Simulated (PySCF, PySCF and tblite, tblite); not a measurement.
# C6H6O2: telling isomers apart by computed NMR, part 2 of 4

PySCF and tblite. Atoms count from 0. Earlier steps stand in the parts before.

### 10 Couplings, isomer B, conformer 1: B3LYP/6-31G*+pcJ-1

Job settings and geometry (Å):

```
{"job": {"xc": "B3LYP", "basis": {"default": "6-31G*", "H": "pcJ-1"}, "nuclei": ["H", "F", "P", "Si", "B"], "kind": "j"}, "charge": 0, "multiplicity": 1}
C      2.066981    -0.122303    -0.148976
C      0.584421    -0.009396    -0.039906
C     -0.265660    -1.061816    -0.113680
C     -1.669598    -0.860555     0.000963
C     -2.116711     0.397453     0.182410
O     -1.309348     1.456814     0.259429
C      0.059156     1.337708     0.157450
O      0.722637     2.341778     0.237027
H      2.371931    -1.154714    -0.295216
H      2.421181     0.485777    -0.980127
H      2.532740     0.273180     0.752524
H      0.113098    -2.063087    -0.260126
H     -2.353228    -1.689051    -0.055782
H     -3.158277     0.667738     0.281844
```

What it wrote:

```text
coarse grid: 12408 points
cycle   1  E = -382.5672456400  dE =  1.561e+00  |g| = 9.598e-01  |ddm| = 3.769e+00
cycle   2  E = -381.9282008582  dE =  6.390e-01  |g| = 1.991e+00  |ddm| = 2.848e+00
cycle   3  E = -382.7265959099  dE = -7.984e-01  |g| = 3.704e-01  |ddm| = 2.314e+00
cycle   4  E = -382.7540377225  dE = -2.744e-02  |g| = 1.203e-01  |ddm| = 3.987e-01
cycle   5  E = -382.7562393191  dE = -2.202e-03  |g| = 4.684e-02  |ddm| = 1.113e-01
cycle   6  E = -382.7567236059  dE = -4.843e-04  |g| = 1.345e-02  |ddm| = 5.193e-02
cycle   7  E = -382.7567678890  dE = -4.428e-05  |g| = 4.419e-03  |ddm| = 1.640e-02
cycle   8  E = -382.7567725312  dE = -4.642e-06  |g| = 1.107e-03  |ddm| = 4.363e-03
final grid: 121896 points
cycle   9  E = -382.6897233916  dE = -3.243e-05  |g| = 6.742e-03  |ddm| = 2.750e-02
cycle  10  E = -382.6897111019  dE =  1.229e-05  |g| = 1.017e-02  |ddm| = 1.461e-02
cycle  11  E = -382.6897336986  dE = -2.260e-05  |g| = 2.407e-03  |ddm| = 1.043e-02
cycle  12  E = -382.6897348249  dE = -1.126e-06  |g| = 3.788e-04  |ddm| = 2.182e-03
cycle  13  E = -382.6897348480  dE = -2.311e-08  |g| = 1.747e-04  |ddm| = 4.286e-04
cycle  14  E = -382.6897348534  dE = -5.444e-09  |g| = 6.097e-05  |ddm| = 1.761e-04
cycle  15  E = -382.6897348543  dE = -8.871e-10  |g| = 1.246e-05  |ddm| = 6.309e-05
converged SCF energy = -382.6897348543

Indirect spin-spin couplings (Hz)
  i      j    bonds     total        FC       PSO       DSO        SD
  8 H    9 H    2    -13.051   -12.554     2.120    -2.618         -
  8 H   10 H    2    -13.062   -12.565     2.120    -2.617         -
  8 H   12 H    5     -0.211     0.040     0.558    -0.809         -
  8 H   13 H    6     -0.474    -0.054     0.817    -1.237         -
  9 H   10 H    2    -21.322   -21.046     1.988    -2.264         -
  9 H   11 H    4     -2.631    -2.282     0.725    -1.074         -
  9 H   12 H    5      0.371     0.775     0.799    -1.203         -
  9 H   13 H    6     -2.199    -1.781     0.796    -1.214         -
 10 H   11 H    4     -2.635    -2.287     0.724    -1.073         -
 10 H   12 H    5      0.373     0.777     0.798    -1.202         -
 10 H   13 H    6     -2.202    -1.784     0.796    -1.214         -
 11 H   12 H    3      7.258     7.330     0.284    -0.356         -
 11 H   13 H    4      1.238     1.900     1.252    -1.913         -
 12 H   13 H    3      6.014     6.321     0.320    -0.627         -
```

It took 19 s on 1 thread of Arm Neoverse V1, shared host.

Key values: HOMO -6.29 eV, LUMO -1.43 eV; dipole 4.22 D.

### 11 Averages, isomer B: properties at KT3/pcSseg-1

Job settings and geometry (Å):

```
{"job": {"study": "conf", "smiles": "Cc1cccoc1=O", "search": {"seed": 9835, "n_embed": 45, "ff_keep": 10, "window": 2.5, "nmax": 3, "temps": [250, 298.15, 350], "t_ref": 298.15, "order": 0.0005}, "level": {"nmr": {"xc": "KT3", "basis": "pcSseg-1"}, "sp": {"xc": "PBE0", "basis": "def2-SVP"}, "j": {"xc": "B3LYP", "basis": {"default": "6-31G*", "H": "pcJ-1"}, "nuclei": ["H", "F", "P", "Si", "B"]}}, "kind": "conf"}, "charge": 0, "multiplicity": 1}
C      2.066981    -0.122303    -0.148976
C      0.584421    -0.009396    -0.039906
C     -0.265660    -1.061816    -0.113680
C     -1.669598    -0.860555     0.000963
C     -2.116711     0.397453     0.182410
O     -1.309348     1.456814     0.259429
C      0.059156     1.337708     0.157450
O      0.722637     2.341778     0.237027
H      2.371931    -1.154714    -0.295216
H      2.421181     0.485777    -0.980127
H      2.532740     0.273180     0.752524
H      0.113098    -2.063087    -0.260126
H     -2.353228    -1.689051    -0.055782
H     -3.158277     0.667738     0.281844
```

What it wrote:

```text
conformer  sym    E(xTB)   E(DFT)   G(298.15 K)  weight  dipole/D
    1     Cs      0.000    0.000    0.000   1.0000    4.209

mean shielding (ppm) by class
class atoms           250 K   298.15 K      350 K
  0 C  0            162.613    162.613    162.613
  1 C  1              59.99      59.99      59.99
  2 C  2             53.742     53.742     53.742
  3 C  3               82.1       82.1       82.1
  4 C  4             37.581     37.581     37.581
  5 O  5             34.751     34.751     34.751
  6 C  6             31.958     31.958     31.958
  7 O  7            -59.533    -59.533    -59.533
  8 H  8,9,10        29.583     29.583     29.583
  9 H  11            24.785     24.785     24.785
 10 H  12            25.887     25.887     25.887
 11 H  13            24.197     24.197     24.197
```

The search (ETKDG and KDG, MMFF94s, GFN2-xTB) embedded 45 structures, kept 1 distinct ones after the force field and 1 after xTB; 1 was carried on (window 2.5 kcal/mol at the search's own energies). Energies: PBE0/def2-SVP with D3(BJ).

Conformer by conformer (298 K):

```
no.  group  mirror pair  ΔE xTB  ΔE DFT    ΔG  weight (%)  μ (D)     A, B, C (GHz)
  1     Cs           no    0.00    0.00  0.00       100.0   4.21  3.36, 2.36, 1.40
```

Energies in kcal/mol. ΔG holds xTB vibrations and rotation, symmetry numbers and mirror pairs.

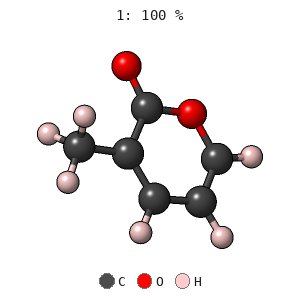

The one conformer.

Shifts against references run at the same level (17O H2O 330.8, 1H TMS 31.76, 13C TMS 184.7 ppm of shielding), by class of atoms, at 298 K:

```
      atoms                                         environment  average
         C6                                ring carbonyl carbon    152.8
         C4                 aromatic CH next to the ring oxygen    147.1
         C2                                         aromatic CH    131.0
         C1                         substituted aromatic carbon    124.7
         C3                                         aromatic CH    102.6
         C0                   methyl carbon on an aromatic ring     22.1
        H13  hydrogen on an aromatic CH next to the ring oxygen     7.56
        H11                          hydrogen on an aromatic CH     6.98
        H12                          hydrogen on an aromatic CH     5.87
H8, H9, H10     hydrogen on a methyl carbon on an aromatic ring     2.18
         O7                                     carbonyl oxygen    390.3
         O5                                aromatic ring oxygen    296.0
```

Couplings (Hz, B3LYP/6-31G*+pcJ-1; one pair named for each class), from conformers that hold 100 % of the weight:

```
   pair  bonds  average
  H8–H9      2    -15.8
H11–H12      3      7.3
H12–H13      3      6.0
 H8–H11      4     -1.8
H11–H13      4      1.2
```

Effective distances for nuclear Overhauser effects, ⟨r⁻⁶⟩^(−1/6) over all pairs of two classes (Å): H11···H12 2.50; H12···H13 2.51; H8···H11 2.83.

### 12 GFN2-xTB relaxation, isomer C, conformer 1

Job settings and geometry (Å):

```
{"job": {"xc": "GFN2-xTB", "basis": "xTB", "kind": "relax"}, "charge": 0, "multiplicity": 1}
C      2.184700    -0.549400     0.005300
C      0.720800    -0.185900    -0.009400
C      0.262000     1.056600     0.081000
C     -1.165500     1.288800     0.054500
C     -2.009800     0.246900    -0.019400
C     -1.510100    -1.135700    -0.115500
O     -2.287300    -2.071800    -0.198800
O     -0.140900    -1.299300    -0.091600
H      2.406600    -1.202000     0.856800
H      2.434900    -1.076300    -0.911100
H      2.811700     0.337700     0.079800
H      0.908500     1.916000     0.153300
H     -1.537100     2.301900     0.136500
H     -3.079200     0.372100    -0.043600
```

What it wrote:

```text
step      E/eV     max force
  0    -653.61480    2.133
  1    -653.69541    1.422
  2    -653.73371    0.841
  3    -653.75513    0.458
  4    -653.77096    0.400
  5    -653.78014    0.226
  6    -653.78517    0.234
  7    -653.78938    0.197
  8    -653.79089    0.105
  9    -653.79148    0.079
 10    -653.79215    0.075
 11    -653.79298    0.090
 12    -653.79366    0.071
 13    -653.79409    0.065
 14    -653.79436    0.051
 15    -653.79462    0.047
 16    -653.79487    0.040
 17    -653.79510    0.034
 18    -653.79510    0.034
 19    -653.79522    0.027
 20    -653.79540    0.024
 21    -653.79543    0.024
 22    -653.79552    0.024
 23    -653.79559    0.034
 24    -653.79562    0.016
 25    -653.79564    0.013
 26    -653.79566    0.014
 27    -653.79569    0.013
 28    -653.79570    0.011
 29    -653.79572    0.009
 30    -653.79573    0.009
 31    -653.79574    0.008
 32    -653.79575    0.008
 33    -653.79576    0.006
 34    -653.79576    0.006
 35    -653.79576    0.004
```

Gain 0.181 eV; displacement 0.05 Å root mean square.

### 13 Shieldings, isomer C, conformer 1: KT3/pcSseg-1

Job settings and geometry (Å):

```
{"job": {"xc": "KT3", "basis": "pcSseg-1", "kind": "nmr", "pop": false}, "charge": 0, "multiplicity": 1}
C      2.149694    -0.565783     0.003754
C      0.707433    -0.182355     0.000353
C      0.242776     1.088580     0.080948
C     -1.160877     1.301394     0.066322
C     -2.002837     0.247140    -0.026321
C     -1.497133    -1.103317    -0.111952
O     -2.149952    -2.112169    -0.197740
O     -0.118185    -1.231122    -0.091847
H      2.351254    -1.230614     0.842100
H      2.387391    -1.110751    -0.908353
H      2.781305     0.313501     0.077134
H      0.923158     1.918841     0.154328
H     -1.540063     2.310622     0.130347
H     -3.074641     0.355558    -0.041239
```

What it wrote:

```text
coarse grid: 12408 points
cycle   1  E = -388.1513045410  dE =  1.396e+00  |g| = 1.064e+00  |ddm| = 3.614e+00
cycle   2  E = -385.0819084000  dE =  3.069e+00  |g| = 2.952e+00  |ddm| = 3.668e+00
cycle   3  E = -387.9902856596  dE = -2.908e+00  |g| = 1.185e+00  |ddm| = 3.627e+00
cycle   4  E = -388.3566609885  dE = -3.664e-01  |g| = 2.905e-01  |ddm| = 1.009e+00
cycle   5  E = -388.3560960794  dE =  5.649e-04  |g| = 2.814e-01  |ddm| = 3.802e-01
cycle   6  E = -388.3768171073  dE = -2.072e-02  |g| = 8.833e-02  |ddm| = 3.159e-01
cycle   7  E = -388.3785237072  dE = -1.707e-03  |g| = 3.755e-02  |ddm| = 1.165e-01
cycle   8  E = -388.3788000960  dE = -2.764e-04  |g| = 2.017e-02  |ddm| = 4.809e-02
cycle   9  E = -388.3789064061  dE = -1.063e-04  |g| = 6.187e-03  |ddm| = 2.156e-02
cycle  10  E = -388.3789137082  dE = -7.302e-06  |g| = 2.334e-03  |ddm| = 5.337e-03
final grid: 121896 points
cycle  11  E = -388.4470163470  dE = -2.308e-04  |g| = 1.693e-02  |ddm| = 7.934e-02
cycle  12  E = -388.4468272221  dE =  1.891e-04  |g| = 3.492e-02  |ddm| = 4.385e-02
cycle  13  E = -388.4470552396  dE = -2.280e-04  |g| = 6.066e-03  |ddm| = 3.581e-02
cycle  14  E = -388.4470643621  dE = -9.122e-06  |g| = 1.906e-03  |ddm| = 7.080e-03
cycle  15  E = -388.4470649742  dE = -6.121e-07  |g| = 6.911e-04  |ddm| = 1.859e-03
cycle  16  E = -388.4470650749  dE = -1.007e-07  |g| = 2.509e-04  |ddm| = 7.960e-04
cycle  17  E = -388.4470650909  dE = -1.599e-08  |g| = 6.401e-05  |ddm| = 2.943e-04
cycle  18  E = -388.4470650920  dE = -1.094e-09  |g| = 1.629e-05  |ddm| = 7.117e-05
cycle  19  E = -388.4470650921  dE = -6.037e-11  |g| = 4.727e-06  |ddm| = 1.871e-05
converged SCF energy = -388.4470650921

GIAO shielding tensors (ppm)
atom      isotropic    diamagn.    paramagn.     s11        s22        s33       span
  0 C      161.452     247.619     -86.166    145.113    152.657    186.586     41.473
  1 C       23.983     254.956    -230.973    -60.983     29.793    103.140    164.123
  2 C       84.776     255.331    -170.555     -5.896     98.264    161.960    167.856
  3 C       49.582     251.908    -202.326    -59.374     45.353    162.769    222.143
  4 C       74.734     255.501    -180.767     -9.837     85.349    148.690    158.527
  5 C       33.338     245.093    -211.755    -59.115     69.717     89.411    148.527
  6 O      -61.526     398.828    -460.355   -280.689   -154.501    250.612    531.300
  7 O       20.691     404.922    -384.231   -161.807     -9.754    233.635    395.442
  8 H       29.305      28.319       0.987     25.766     27.509     34.641      8.876
  9 H       29.307      28.316       0.991     25.761     27.520     34.641      8.880
 10 H       29.893      29.533       0.360     25.853     29.181     34.645      8.792
 11 H       26.085      33.776      -7.691     24.177     25.321     28.758      4.581
 12 H       24.819      30.795      -5.976     23.075     24.200     27.182      4.107
 13 H       25.824      30.457      -4.633     23.306     25.346     28.819      5.514
```

Run time: 32 s. Hardware: 1 thread of Arm Neoverse V1, shared host.

In short: HOMO -5.80 eV, LUMO -2.46 eV; dipole 4.65 D.

### 14 Single-point energy, isomer C, conformer 1: PBE0/def2-SVP

The job, as its differences from that of step 13:

```diff
@@ -1,2 +1,2 @@
-{"job": {"xc": "KT3", "basis": "pcSseg-1", "kind": "nmr", "pop": false}, "charge": 0, "multiplicity": 1}
+{"job": {"xc": "PBE0", "basis": "def2-SVP", "kind": "sp"}, "charge": 0, "multiplicity": 1}
 C      2.149694    -0.565783     0.003754
```

What it wrote:

```text
coarse grid: 12408 points
cycle   1  E = -381.7445811421  dE =  1.535e+00  |g| = 9.009e-01  |ddm| = 4.297e+00
cycle   2  E = -381.2315081072  dE =  5.131e-01  |g| = 1.817e+00  |ddm| = 3.457e+00
cycle   3  E = -381.8941608080  dE = -6.627e-01  |g| = 3.001e-01  |ddm| = 2.795e+00
cycle   4  E = -381.9118114752  dE = -1.765e-02  |g| = 9.790e-02  |ddm| = 3.560e-01
cycle   5  E = -381.9133238320  dE = -1.512e-03  |g| = 3.388e-02  |ddm| = 8.717e-02
cycle   6  E = -381.9135799837  dE = -2.562e-04  |g| = 8.684e-03  |ddm| = 3.824e-02
cycle   7  E = -381.9135958154  dE = -1.583e-05  |g| = 3.716e-03  |ddm| = 1.209e-02
cycle   8  E = -381.9135992095  dE = -3.394e-06  |g| = 8.986e-04  |ddm| = 4.783e-03
final grid: 121896 points
cycle   9  E = -381.9803301080  dE = -1.520e-05  |g| = 1.268e-02  |ddm| = 3.407e-02
cycle  10  E = -381.9802697898  dE =  6.032e-05  |g| = 2.148e-02  |ddm| = 3.349e-02
cycle  11  E = -381.9803621001  dE = -9.231e-05  |g| = 2.508e-03  |ddm| = 2.419e-02
cycle  12  E = -381.9803633801  dE = -1.280e-06  |g| = 4.660e-04  |ddm| = 2.704e-03
cycle  13  E = -381.9803634203  dE = -4.029e-08  |g| = 1.367e-04  |ddm| = 5.322e-04
cycle  14  E = -381.9803634235  dE = -3.149e-09  |g| = 6.467e-05  |ddm| = 1.925e-04
cycle  15  E = -381.9803634246  dE = -1.059e-09  |g| = 1.283e-05  |ddm| = 7.464e-05
cycle  16  E = -381.9803634246  dE = -4.275e-11  |g| = 3.200e-06  |ddm| = 1.848e-05
converged SCF energy = -381.9803634246
```

It took 7.8 s on 1 thread of Arm Neoverse V1, shared host.

Key values: HOMO -6.72 eV, LUMO -1.55 eV; dipole 4.73 D.

### 15 Couplings, isomer C, conformer 1: B3LYP/6-31G*+pcJ-1

The job, as its differences from that of step 14:

```diff
@@ -1,2 +1,2 @@
-{"job": {"xc": "PBE0", "basis": "def2-SVP", "kind": "sp"}, "charge": 0, "multiplicity": 1}
+{"job": {"xc": "B3LYP", "basis": {"default": "6-31G*", "H": "pcJ-1"}, "nuclei": ["H", "F", "P", "Si", "B"], "kind": "j"}, "charge": 0, "multiplicity": 1}
 C      2.149694    -0.565783     0.003754
```

What it wrote:

```text
coarse grid: 12408 points
cycle   1  E = -382.5644893540  dE =  1.558e+00  |g| = 9.759e-01  |ddm| = 3.763e+00
cycle   2  E = -381.9026571782  dE =  6.618e-01  |g| = 2.019e+00  |ddm| = 2.865e+00
cycle   3  E = -382.7272582061  dE = -8.246e-01  |g| = 3.913e-01  |ddm| = 2.347e+00
cycle   4  E = -382.7584591431  dE = -3.120e-02  |g| = 1.201e-01  |ddm| = 4.127e-01
cycle   5  E = -382.7605831421  dE = -2.124e-03  |g| = 5.023e-02  |ddm| = 1.115e-01
cycle   6  E = -382.7611373549  dE = -5.542e-04  |g| = 1.257e-02  |ddm| = 5.035e-02
cycle   7  E = -382.7611724974  dE = -3.514e-05  |g| = 4.959e-03  |ddm| = 1.554e-02
cycle   8  E = -382.7611784928  dE = -5.995e-06  |g| = 1.251e-03  |ddm| = 5.152e-03
final grid: 121896 points
cycle   9  E = -382.6937088288  dE = -3.068e-05  |g| = 6.720e-03  |ddm| = 2.536e-02
cycle  10  E = -382.6936957337  dE =  1.310e-05  |g| = 1.034e-02  |ddm| = 1.439e-02
cycle  11  E = -382.6937189487  dE = -2.321e-05  |g| = 2.485e-03  |ddm| = 1.031e-02
cycle  12  E = -382.6937201625  dE = -1.214e-06  |g| = 4.038e-04  |ddm| = 2.207e-03
cycle  13  E = -382.6937201903  dE = -2.778e-08  |g| = 1.491e-04  |ddm| = 4.082e-04
cycle  14  E = -382.6937201941  dE = -3.835e-09  |g| = 4.810e-05  |ddm| = 1.387e-04
cycle  15  E = -382.6937201946  dE = -5.076e-10  |g| = 1.455e-05  |ddm| = 5.004e-05
converged SCF energy = -382.6937201946

Indirect spin-spin couplings (Hz)
  i      j    bonds     total        FC       PSO       DSO        SD
  8 H    9 H    2    -20.837   -20.496     2.110    -2.452         -
  8 H   10 H    2    -14.029   -13.507     2.168    -2.690         -
  8 H   11 H    4     -1.989    -1.637     0.762    -1.114         -
  8 H   12 H    5      0.296     0.704     0.820    -1.229         -
  8 H   13 H    6     -1.927    -1.522     0.783    -1.188         -
  9 H   10 H    2    -14.002   -13.479     2.168    -2.691         -
  9 H   11 H    4     -1.974    -1.620     0.766    -1.120         -
  9 H   12 H    5      0.292     0.701     0.821    -1.230         -
  9 H   13 H    6     -1.918    -1.513     0.784    -1.189         -
 10 H   11 H    4      0.646     0.138    -1.105     1.613         -
 10 H   12 H    5     -0.308    -0.060     0.582    -0.830         -
 10 H   13 H    6     -0.457    -0.049     0.806    -1.214         -
 11 H   12 H    3      7.366     7.440     0.269    -0.343         -
 11 H   13 H    4      0.207     0.869     1.196    -1.858         -
 12 H   13 H    3     10.290    10.622     0.203    -0.535         -
```

Wall time 20 s (1 thread of Arm Neoverse V1, shared host).

In short: HOMO -6.27 eV, LUMO -1.47 eV; dipole 4.69 D.

### 16 The ensemble, isomer C: properties at KT3/pcSseg-1

Job settings and geometry (Å):

```
{"job": {"study": "conf", "smiles": "Cc1cccc(=O)o1", "search": {"seed": 9835, "n_embed": 45, "ff_keep": 10, "window": 2.5, "nmax": 3, "temps": [250, 298.15, 350], "t_ref": 298.15, "order": 0.0005}, "level": {"nmr": {"xc": "KT3", "basis": "pcSseg-1"}, "sp": {"xc": "PBE0", "basis": "def2-SVP"}, "j": {"xc": "B3LYP", "basis": {"default": "6-31G*", "H": "pcJ-1"}, "nuclei": ["H", "F", "P", "Si", "B"]}}, "kind": "conf"}, "charge": 0, "multiplicity": 1}
C      2.149694    -0.565783     0.003754
C      0.707433    -0.182355     0.000353
C      0.242776     1.088580     0.080948
C     -1.160877     1.301394     0.066322
C     -2.002837     0.247140    -0.026321
C     -1.497133    -1.103317    -0.111952
O     -2.149952    -2.112169    -0.197740
O     -0.118185    -1.231122    -0.091847
H      2.351254    -1.230614     0.842100
H      2.387391    -1.110751    -0.908353
H      2.781305     0.313501     0.077134
H      0.923158     1.918841     0.154328
H     -1.540063     2.310622     0.130347
H     -3.074641     0.355558    -0.041239
```

What it wrote:

```text
conformer  sym    E(xTB)   E(DFT)   G(298.15 K)  weight  dipole/D
    1     Cs      0.000    0.000    0.000   1.0000    4.734

mean shielding (ppm) by class
class atoms           250 K   298.15 K      350 K
  0 C  0            161.452    161.452    161.452
  1 C  1             23.983     23.983     23.983
  2 C  2             84.776     84.776     84.776
  3 C  3             49.583     49.583     49.583
  4 C  4             74.734     74.734     74.734
  5 C  5             33.338     33.338     33.338
  6 O  6            -61.526    -61.526    -61.526
  7 O  7             20.691     20.691     20.691
  8 H  8,9,10        29.502     29.502     29.502
  9 H  11            26.085     26.085     26.085
 10 H  12            24.819     24.819     24.819
 11 H  13            25.824     25.824     25.824
```

The search (ETKDG and KDG, MMFF94s, GFN2-xTB) embedded 45 structures, kept 1 distinct ones after the force field and 1 after xTB; 1 was carried on (window 2.5 kcal/mol at the search's own energies). Energies: PBE0/def2-SVP with D3(BJ).

Conformer by conformer (298 K):

```
no.  group  mirror pair  ΔE xTB  ΔE DFT    ΔG  weight (%)  μ (D)     A, B, C (GHz)
  1     Cs           no    0.00    0.00  0.00       100.0   4.73  3.65, 2.04, 1.32
```

Energies in kcal/mol. ΔG holds xTB vibrations and rotation, symmetry numbers and mirror pairs.

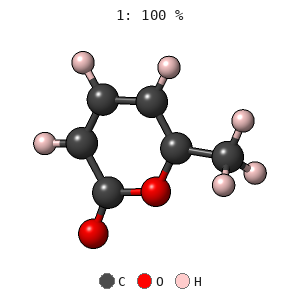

The one conformer.

Shifts against references run at the same level (17O H2O 330.8, 1H TMS 31.76, 13C TMS 184.7 ppm of shielding), by class of atoms, at 298 K:

```
      atoms                                          environment  average
         C1  substituted aromatic carbon next to the ring oxygen    160.7
         C5                                 ring carbonyl carbon    151.4
         C3                                          aromatic CH    135.1
         C4                                          aromatic CH    110.0
         C2                                          aromatic CH     99.9
         C0                    methyl carbon on an aromatic ring     23.3
        H12                           hydrogen on an aromatic CH     6.94
        H13                           hydrogen on an aromatic CH     5.94
        H11                           hydrogen on an aromatic CH     5.68
H8, H9, H10      hydrogen on a methyl carbon on an aromatic ring     2.26
         O6                                      carbonyl oxygen    392.3
         O7                                 aromatic ring oxygen    310.1
```

Couplings (Hz, B3LYP/6-31G*+pcJ-1; one pair named for each class), from conformers that hold 100 % of the weight:

```
   pair  bonds  average
  H8–H9      2    -16.3
H12–H13      3     10.3
H11–H12      3      7.4
 H8–H11      4     -1.1
```

Effective distances for nuclear Overhauser effects, ⟨r⁻⁶⟩^(−1/6) over all pairs of two classes (Å): H11···H12 2.49; H12···H13 2.49; H8···H11 2.85.

[end of part 2 of 4]
